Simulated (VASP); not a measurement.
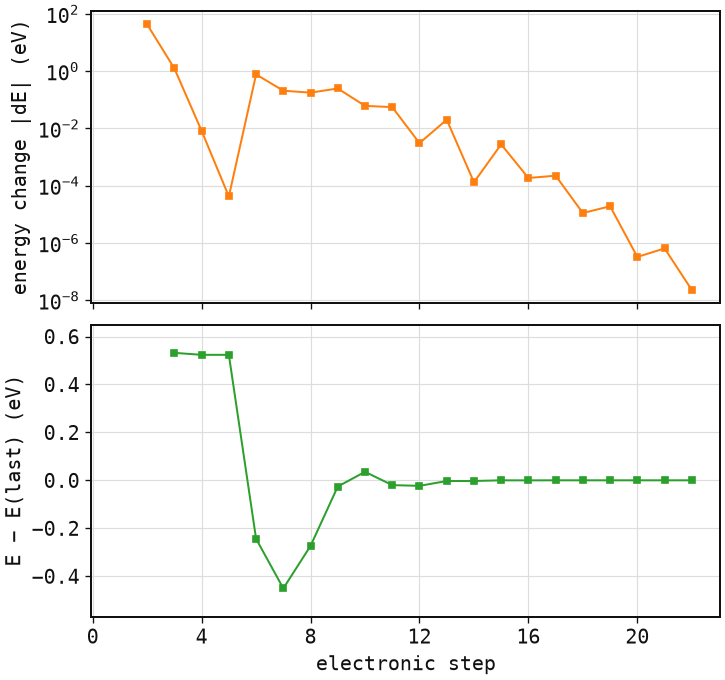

The plot shows the electronic steps of a calculation: energy change |dE|, free energy less its last value. The first two energies lie far off the scale and aren't drawn.

LiF (2 atoms in the cell), run with VASP.

INCAR
```
ENCUT = 520.000000
SIGMA = 0.010000
EDIFF = 1.00e-07
ALGO = Normal
PREC = Accurate
IBRION = -1
ISIF = 2
ISMEAR = 0
NBANDS = 12
NSW = 0
LASPH = .TRUE.
LCHARG = .FALSE.
LWAVE = .FALSE.
LREAL = .FALSE.
METAGGA = TPSS
NELM = 93
```

KPOINTS
```
KPOINTS created by Atomic Simulation Environment
0
Gamma
10 10 10
0 0 0
```

POSCAR
```
Li F
 1.0000000000000000
     0.0000000000000000    2.0479353318000002    1.9619039685999999
     2.0479353318000002    0.0000000000000000    1.9619039685999999
     2.0479353318000002    2.0479353318000002    0.0000000000000000
 Li  F
   1   1
Cartesian
  0.0000000000000000  0.0000000000000000  0.0000000000000000
  2.0479353317999998  2.0479353317999998  1.9619039685999995
```

Q: Did the calculation converge?

A: Converged, in 22 steps. The energy change falls unevenly and jumps up by a factor of two or more 3 times on the way down, most sharply at step 6 (by about 4 orders of magnitude). The jump at step 6 comes where the charge density, held fixed for the first 5 steps, starts to be updated.

Q: Read the energy change at the first and at the last step drawn.

A: It starts near 40 and ends near 2 × 10⁻⁸ eV.

The VASP run behind this (2 atoms in its input) needed 84 s of wall time on one MPI rank of Intel Xeon Platinum 8488C. The command was `mpirun -np 1 vasp_std`. The host was shared with other jobs, which can slow a run.
